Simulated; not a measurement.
## Two runs on ThN

System: ThN (Pm-3m, 2 atoms in the cell).
Method of run 1: DFT r2SCAN, scalar-relativistic, plane waves, PAW, no spin polarisation.

The structure was built on a prototype by a generator; it need not be a known phase. Text and figures count atoms from 1; the logs count them from 0 in places.

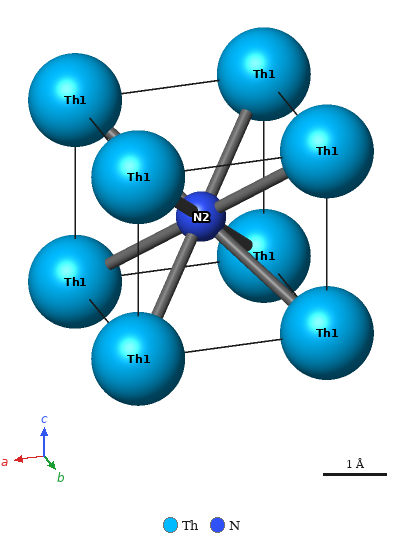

The input geometry (ball-and-stick view of the cell of the calculation, seen at an oblique angle; atoms are numbered from 1 in the order of the input). Near neighbours in the crystal (not all of them lie inside the picture): Th has 8 N at 2.78 Å; N has 8 Th at 2.78 Å.

### Input file, run 1
```yaml
crystal:
  lattice:
    - [3.2046301198, 0.0, 0.0]
    - [0.0, 3.2046301198, 0.0]
    - [0.0, 0.0, 3.2046301198]
  atoms:
    - { symbol: Th, position: [0.0, 0.0, 0.0] }
    - { symbol: "N", position: [0.5, 0.5, 0.5] }
basis:
  ecutwfc: 500
  ecutrho_ratio: 4
kpoints:
  mp_grid: { grid: [12, 12, 12] }
hamiltonian:
  xc: r2scan
scf:
  occupations: { method: gaussian, width: 0.05 }
output:
  forces: true
  stress: true
  eigenvalues: true
```

Hardware: 2 threads of an x86-64 CPU, shared host.

### Output, shortened to warnings, some set-up lines, iterations and results (run 1)
```
Basis set: ecut = 500 eV, 847 PW (Γ), exchange–correlation on 96×96×96 points (64 copies of the dense FFT grid, shifted against one another)
Symmetry: 48 space group operations
k-points: 84 of 1728
Initial density: superposition of atomic densities (neutral atoms: chi_scale 0, normalization atom), corrected by the library's trained network
[...]
SCF iter   1: F=—  HF=-13631.043940 eV  |F-HF|=—  |Δ(HF+E_count)|=         —  Δρ=1.40e-2  dr2=8.90e-2  dr2_τ=5.76e-2  ethr=1.77e-3  ⟨swp⟩=4.5  Hψ=5319  notcnv=0
SCF iter   2: F=—  HF=-13631.174246 eV  |F-HF|=—  |Δ(HF+E_count)|=   1.30e-1  Δρ=1.07e-2  dr2=3.41e-2  dr2_τ=5.99e-3  ethr=5.24e-4  ⟨swp⟩=2.8  Hψ=2836  notcnv=0  defer=33
SCF iter   3: F=—  HF=-13631.170274 eV  |F-HF|=—  |Δ(HF+E_count)|=   3.97e-3  Δρ=4.63e-3  dr2=7.39e-3  dr2_τ=8.37e-4  ethr=2.01e-4  ⟨swp⟩=2.0  Hψ=1791  notcnv=0  defer=33
SCF iter   4: F=—  HF=-13631.170812 eV  |F-HF|=—  |Δ(HF+E_count)|=   5.38e-4  Δρ=2.00e-3  dr2=5.89e-4  dr2_τ=3.93e-5  ethr=4.34e-5  ⟨swp⟩=2.0  Hψ=1685  notcnv=0  defer=33
SCF iter   5: F=—  HF=-13631.171445 eV  |F-HF|=—  |Δ(HF+E_count)|=   6.33e-4  Δρ=3.95e-4  dr2=2.64e-5  dr2_τ=1.15e-6  ethr=3.47e-6  ⟨swp⟩=2.4  Hψ=1879  notcnv=0  defer=33
SCF iter   6: F=—  HF=-13631.171479 eV  |F-HF|=—  |Δ(HF+E_count)|=   3.36e-5  Δρ=5.32e-5  dr2=6.39e-7  dr2_τ=2.45e-8  ethr=1.55e-7  ⟨swp⟩=2.0  Hψ=1721  notcnv=0  defer=33
SCF iter   7: F=-13631.171479 eV  HF=-13631.171479 eV  |F-HF|=3.92e-9  |Δ(HF+E_count)|=   6.55e-7  Δρ=3.59e-6  dr2=1.50e-9  dr2_τ=1.59e-10  ethr=5.88e-10  ⟨swp⟩=7.9  Hψ=6175  …
SCF 1 converged in 7 iterations: F = -13631.171479 eV  dr2 = 1.50e-9
SCF converged after 7 iterations
Free energy (F): -13631.171479 eV
Harris-Foulkes:  -13631.171479 eV  (|F-HF|=3.92e-9)
Internal energy: -13631.170369 eV  (E = F + TS)
E sigma→0 (E₀):  -13631.170924 eV
Entropy (-TS):   -0.001110 eV (-0.555 meV/atom)
Fermi energy:    18.046563 eV
--- Per-component energies (eV) ---
  E_band       = 60.680617
  E_kinetic    = 355.566852
  E_local      = -347.613685  (includes V_loc(G=0)·N_el)
  E_nonlocal   = 201.705160
  E_hartree    = 89.288582
  E_xc         = -433.012179
  E_vxc        = -280.672262  (∫ρ·V_xc dr)
  E_paw        = -12203.721749  (= ΣΔE_a)
  E_vpaw       = -61.516291  (= ΣTr[D̂ρ^β])
  E_aug_tail   = 0.000017  (compensation charges beyond the density's cutoff)
  E_vtau       = 14.633524  (kinetic-family band-sum trace: ∫τ·v_τ [+ j·A + Jᵃ·Aᵃ] dr)
  E_ewald      = -1293.501603
  E_core_change = 0.118235  (= ΣΔE_core)
  E_smearing   = -0.001110  (= −TS)
  E_closure    = -0.000000  (closes the sum)
  Σ components = -13631.171479   (vs F -13631.171479, Δ=0.00e0)
--- Forces (eV/Å), atoms counted from 1 ---
  atom   1  Th    -0.00000000     0.00000000    -0.00000000
  atom   2  N      0.00000000     0.00000000     0.00000000
  max |Σ_I F_I| component: 7.33e-30 eV/Å
--- Stress (GPa, compression-positive) ---
      -10.264579       0.000000       0.000000
        0.000000     -10.264579       0.000000
       -0.000000       0.000000     -10.264579
  P = ⅓ Tr σ = -10.2646 GPa (-102.646 kbar)
```

The input of run 2 differs as follows (lines with − go, lines with + come):
```diff
-    - [3.2046301198, 0.0, 0.0]
-    - [0.0, 3.2046301198, 0.0]
-    - [0.0, 0.0, 3.2046301198]
+    - [3.1743959577, 0.0, 0.0]
+    - [0.0, 3.1743959577, 0.0]
+    - [0.0, 0.0, 3.1743959577]
```

What does this change do to the results?

With the same functional and potentials, run 2 lies 24.0 meV per atom lower. The pressure goes from −10.26 to −6.33 GPa. The volume per atom goes from 16.46 to 15.99 Å³. The cell is scaled evenly with the atoms at fixed fractional positions, so −ΔP/Δ ln V estimates the bulk modulus midway between the two volumes: about 140 GPa. The number of SCF iterations is the same. The plane waves at Γ go from 847 to 799.

### Output, shortened to warnings, some set-up lines, iterations and results (run 2)
```
Basis set: ecut = 500 eV, 799 PW (Γ), exchange–correlation on 96×96×96 points (64 copies of the dense FFT grid, shifted against one another)
Symmetry: 48 space group operations
k-points: 84 of 1728
Initial density: superposition of atomic densities (neutral atoms: chi_scale 0, normalization atom), corrected by the library's trained network
[...]
SCF iter   1: F=—  HF=-13631.082793 eV  |F-HF|=—  |Δ(HF+E_count)|=         —  Δρ=1.41e-2  dr2=8.29e-2  dr2_τ=6.15e-2  ethr=1.77e-3  ⟨swp⟩=4.6  Hψ=5428  notcnv=0
SCF iter   2: F=—  HF=-13631.220518 eV  |F-HF|=—  |Δ(HF+E_count)|=   1.38e-1  Δρ=9.76e-3  dr2=2.55e-2  dr2_τ=4.82e-3  ethr=4.88e-4  ⟨swp⟩=2.8  Hψ=2833  notcnv=0  defer=33
SCF iter   3: F=—  HF=-13631.218436 eV  |F-HF|=—  |Δ(HF+E_count)|=   2.08e-3  Δρ=4.61e-3  dr2=6.98e-3  dr2_τ=8.04e-4  ethr=1.50e-4  ⟨swp⟩=2.0  Hψ=1799  notcnv=0  defer=33
SCF iter   4: F=—  HF=-13631.218925 eV  |F-HF|=—  |Δ(HF+E_count)|=   4.89e-4  Δρ=2.04e-3  dr2=6.71e-4  dr2_τ=3.62e-5  ethr=4.11e-5  ⟨swp⟩=2.0  Hψ=1601  notcnv=0  defer=33
SCF iter   5: F=—  HF=-13631.219521 eV  |F-HF|=—  |Δ(HF+E_count)|=   5.96e-4  Δρ=4.34e-4  dr2=2.92e-5  dr2_τ=1.32e-6  ethr=3.95e-6  ⟨swp⟩=2.5  Hψ=1715  notcnv=0  defer=33
SCF iter   6: F=—  HF=-13631.219556 eV  |F-HF|=—  |Δ(HF+E_count)|=   3.58e-5  Δρ=6.46e-5  dr2=8.29e-7  dr2_τ=2.94e-8  ethr=1.72e-7  ⟨swp⟩=2.1  Hψ=1809  notcnv=0  defer=32
SCF iter   7: F=-13631.219557 eV  HF=-13631.219557 eV  |F-HF|=5.37e-9  |Δ(HF+E_count)|=   8.36e-7  Δρ=4.71e-6  dr2=2.85e-9  dr2_τ=2.04e-10  ethr=5.88e-10  ⟨swp⟩=8.1  Hψ=6220  …
SCF 1 converged in 7 iterations: F = -13631.219557 eV  dr2 = 2.85e-9
SCF converged after 7 iterations
Free energy (F): -13631.219557 eV
Harris-Foulkes:  -13631.219557 eV  (|F-HF|=5.37e-9)
Internal energy: -13631.218417 eV  (E = F + TS)
E sigma→0 (E₀):  -13631.218987 eV
Entropy (-TS):   -0.001140 eV (-0.570 meV/atom)
Fermi energy:    18.638526 eV
--- Per-component energies (eV) ---
  E_band       = 69.815228
  E_kinetic    = 357.418121
  E_local      = -333.845448  (includes V_loc(G=0)·N_el)
  E_nonlocal   = 202.077405
  E_hartree    = 86.378498
  E_xc         = -433.575537
  E_vxc        = -281.479398  (∫ρ·V_xc dr)
  E_paw        = -12203.968302  (= ΣΔE_a)
  E_vpaw       = -61.771102  (= ΣTr[D̂ρ^β])
  E_aug_tail   = 0.000019  (compensation charges beyond the density's cutoff)
  E_vtau       = 14.658506  (kinetic-family band-sum trace: ∫τ·v_τ [+ j·A + Jᵃ·Aᵃ] dr)
  E_ewald      = -1305.821407
  E_core_change = 0.118235  (= ΣΔE_core)
  E_smearing   = -0.001140  (= −TS)
  E_closure    = -0.000000  (closes the sum)
  Σ components = -13631.219557   (vs F -13631.219557, Δ=0.00e0)
--- Forces (eV/Å), atoms counted from 1 ---
  atom   1  Th    -0.00000000     0.00000000    -0.00000000
  atom   2  N      0.00000000    -0.00000000    -0.00000000
  max |Σ_I F_I| component: 5.36e-30 eV/Å
--- Stress (GPa, compression-positive) ---
       -6.332690      -0.000000       0.000000
       -0.000000      -6.332690       0.000000
        0.000000       0.000000      -6.332690
  P = ⅓ Tr σ = -6.3327 GPa (-63.327 kbar)
```

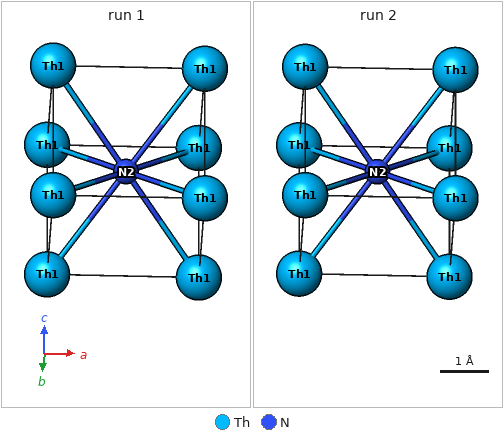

The two input geometries at one scale (ball-and-stick view of the cell of the calculation, seen at an oblique angle). No atom moves by more than 0.005 Å relative to the cell. Cell: a = b = c 3.205 → 3.174 Å (−0.9 %). Volume −2.8 %. Among the contacts that change: Th1–N2 2.775 → 2.749 Å.

### The two runs side by side

| quantity | run 1 | run 2 |
| --- | --- | --- |
| outcome | converged | converged |
| free energy per atom (eV) | −6815.5857 | −6815.6098 |
| energy per atom, smearing taken to zero (eV) | −6815.5855 | −6815.6095 |
| gap on the mesh (eV) | 0.00 | 0.00 |
| pressure (GPa) | −10.26 | −6.33 |
| volume per atom (Å³) | 16.46 | 15.99 |
| largest force (eV/Å) | 0.000 | 0.000 |
| SCF iterations | 7 | 7 |
| irreducible k-points | 84 | 84 |
| plane waves at Γ | 847 | 799 |
| wall time (shared host) | 8.3 s | 8.1 s |

For both runs: Spin–orbit coupling is left out, which matters for Th. The cell holds an odd number of electrons but the run has no spin polarisation, so it comes out as a metal. For run 1: The cell is under a tension of 10.3 GPa at this level, so it is not at its equilibrium volume. For run 2: The cell is under a tension of 6.3 GPa at this level, so it is not at its equilibrium volume.
